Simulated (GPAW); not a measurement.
**Geometry relaxation, with input and output: CH$_{2}$F$_{2}$**

- system: CH$_{2}$F$_{2}$, SMILES FCF
- method: vdW-DF2/plane waves, RKS, scalar-relativistic datasets (GPAW 26.7.0)

The geometry comes from this level: UFF from SMILES.

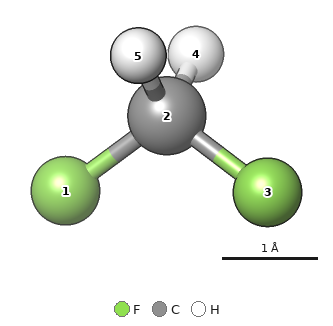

**Figure 1.** The structure as given in the input (ball-and-stick view, seen at a tilt; atoms are numbered from 1 in the order of the input). Bond lengths as drawn: C–F 1.38 Å and C–H 1.11 Å.

Key numbers:

- outcome: converged
- energy relative to the program's reference atoms: −63.0730 eV
- largest force: 0.018 eV/Å
- HOMO: −8.89 eV
- LUMO: −2.02 eV
- dipole moment: 2.07 D
- hardware: 1 thread of Intel Xeon @ 2.50GHz (Skylake/Cascade Lake), 189 GiB of memory available, shared host
- wall time: 17 min
- peak memory: 0.56 GiB

Input file (relax.py):
```python
from ase import Atoms
from ase.io import write
from ase.optimize import GPMin
from gpaw import GPAW, PW
from rdkit import Chem
from rdkit.Chem import AllChem

# Set up the molecule
rd = Chem.AddHs(Chem.MolFromSmiles('FCF'))
AllChem.EmbedMolecule(rd, randomSeed=95)
AllChem.UFFOptimizeMolecule(rd)
system = Atoms([a.GetSymbol() for a in rd.GetAtoms()], positions=rd.GetConformer().GetPositions())
write('start.xyz', system)
system.set_cell([9.0, 9.0, 9.0])
system.center()

# Calculator
calc = GPAW(mode=PW(520),
            xc={'name': 'vdW-DF2', 'backend': 'libvdwxc'},
            occupations={'name': 'fermi-dirac', 'width': 0.05},
            maxiter=100,
            txt='CH2F2.txt')
system.calc = calc

opt = GPMin(system, trajectory='CH2F2.traj')
converged = opt.run(fmax=0.02, steps=40)
print('Converged:', converged)
print(f'Final energy            {system.get_potential_energy():.5f} eV')
write('relaxed.xyz', system)
```

Run as:
```bash
python relax.py
```

What the program printed:
```
Step     Time          Energy          fmax
GPMin:    0 00:00:00      -63.042505        1.471793
GPMin:    1 00:02:36      -63.070556        0.159890
GPMin:    2 00:04:02      -63.071021        0.298008
GPMin:    3 00:06:06      -63.071177        0.157692
GPMin:    4 00:07:04      -63.071251        0.208675
GPMin:    5 00:07:40      -63.072991        0.067122
GPMin:    6 00:08:21      -63.073241        0.035285
GPMin:    7 00:15:43      -63.072998        0.017586
Converged: True
Final energy            -63.07300 eV
```

Trajectory as extended XYZ (Å, eV, eV/Å), 8 frames, from step=0 to step=7:
```
5
Properties=species:S:1:pos:R:3:forces:R:3 step=0 energy=-63.04250
F     5.6240    3.8045    4.2694    0.1212  -0.1153  -0.1381
C     4.4759    4.5549    4.4352   -0.0464   1.4627   0.1563
F     3.3760    3.7189    4.4397   -0.1113  -0.2783  -0.0769
H     4.5281    5.1026    5.3986   -0.0006  -0.5292  -0.2869
H     4.3851    5.2811    3.6014    0.0342  -0.5714   0.1828
5
Properties=species:S:1:pos:R:3:forces:R:3 step=1 energy=-63.07056
F     5.6239    3.8120    4.2639   -0.0060   0.1448  -0.0676
C     4.4751    4.5828    4.4381   -0.0462  -0.0079  -0.0833
F     3.3765    3.7185    4.4364    0.0692   0.0465  -0.0475
H     4.5293    5.0826    5.4080   -0.0084  -0.0989  -0.0494
H     4.3839    5.2649    3.5880   -0.0110  -0.0996   0.0873
5
Properties=species:S:1:pos:R:3:forces:R:3 step=2 energy=-63.07102
F     5.6293    3.8294    4.2529    0.0609   0.0026  -0.0066
C     4.4725    4.5820    4.4372    0.0128   0.0551  -0.2926
F     3.3789    3.7197    4.4291   -0.0142  -0.1138  -0.0123
H     4.5281    5.0684    5.4073   -0.0182   0.0356   0.0902
H     4.3799    5.2589    3.5846   -0.0383   0.0100   0.1226
5
Properties=species:S:1:pos:R:3:forces:R:3 step=3 energy=-63.07118
F     5.6423    3.8471    4.2371   -0.0133  -0.0521  -0.0109
C     4.4732    4.5788    4.4263   -0.0610   0.0631  -0.0157
F     3.3807    3.7067    4.4167    0.1447  -0.0533  -0.0328
H     4.5232    5.0569    5.4044   -0.0229  -0.0096  -0.0041
H     4.3685    5.2653    3.5872   -0.0396   0.0359   0.0118
5
Properties=species:S:1:pos:R:3:forces:R:3 step=4 energy=-63.07125
F     5.6617    3.8811    4.1973   -0.0893   0.0406   0.0112
C     4.4696    4.5798    4.4036    0.0313  -0.0006  -0.0114
F     3.4209    3.6628    4.3780    0.0579   0.0843   0.0139
H     4.5060    5.0229    5.3981    0.0073   0.0530  -0.0177
H     4.3279    5.2955    3.5858    0.0690  -0.1484   0.1295
5
Properties=species:S:1:pos:R:3:forces:R:3 step=5 energy=-63.07299
F     5.6476    3.8570    4.2238   -0.0179   0.0146  -0.0101
C     4.4719    4.5800    4.4182   -0.0011  -0.0218   0.0456
F     3.3973    3.6907    4.4032    0.0669  -0.0037  -0.0044
H     4.5169    5.0470    5.4013   -0.0080   0.0114   0.0079
H     4.3546    5.2760    3.5892   -0.0065   0.0184  -0.0209
5
Properties=species:S:1:pos:R:3:forces:R:3 step=6 energy=-63.07324
F     5.6485    3.8610    4.2192    0.0285   0.0200   0.0060
C     4.4720    4.5804    4.4168    0.0058   0.0042   0.0087
F     3.4052    3.6852    4.3988    0.0126  -0.0019   0.0110
H     4.5145    5.0444    5.4013    0.0009   0.0163   0.0124
H     4.3500    5.2794    3.5893    0.0071  -0.0025   0.0080
5
Properties=species:S:1:pos:R:3:forces:R:3 step=7 energy=-63.07300
F     5.7088    3.8740    4.2179   -0.0080   0.0109   0.0112
C     4.5368    4.5930    4.4314    0.0020  -0.0142   0.0083
F     3.4783    3.6901    4.4137    0.0026  -0.0079  -0.0130
H     4.5853    5.0521    5.4189    0.0027  -0.0068  -0.0027
H     4.4064    5.2984    3.6103    0.0030  -0.0065   0.0075
```

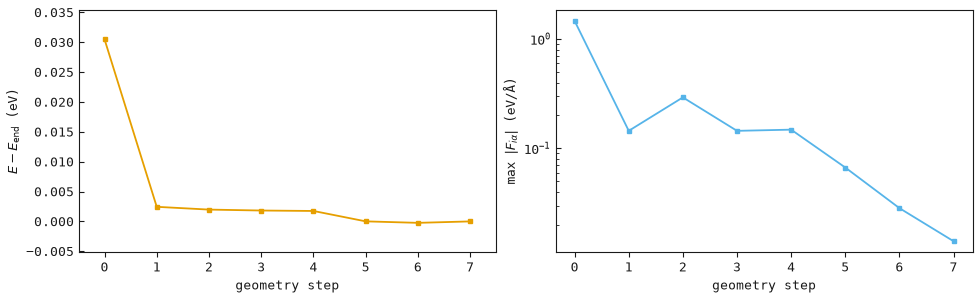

**Figure 2.** Progress of the relaxation, step by step (steps are counted from 0).

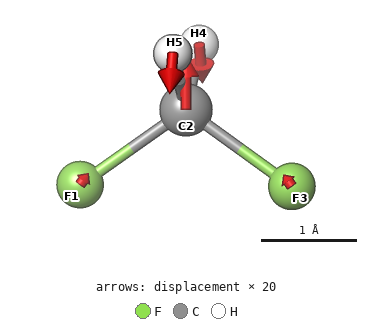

**Figure 3.** The starting structure with the displacements as red arrows, magnified 20 times (ball-and-stick view, seen at a tilt). The two geometries are laid on each other by the best rigid fit. The energy falls by 0.030 eV in 7 geometry steps. The largest force component goes from 1.5 to 0.014 eV/Å. The largest move after the best rigid fit is that of C2, 0.030 Å. Largest moves by element: C 0.030 Å, H 0.024 Å, F 0.008 Å. Among the contacts that change: C2–H4 1.109 → 1.090 Å, C2–F3 1.382 → 1.391 Å. Among the angles that change: H4–C2–H5 109.5° → 114.5°. (Atoms are counted from 1 in the order of the input.)

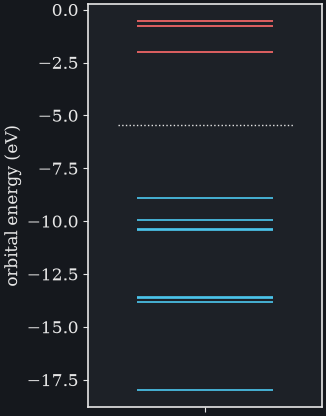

**Figure 4.** Orbital energies near the frontier; the dotted line parts filled from empty levels, and levels within 0.02 eV of each other stand side by side. Highest filled −8.89 eV, lowest empty −2.02 eV, 6.87 eV apart.
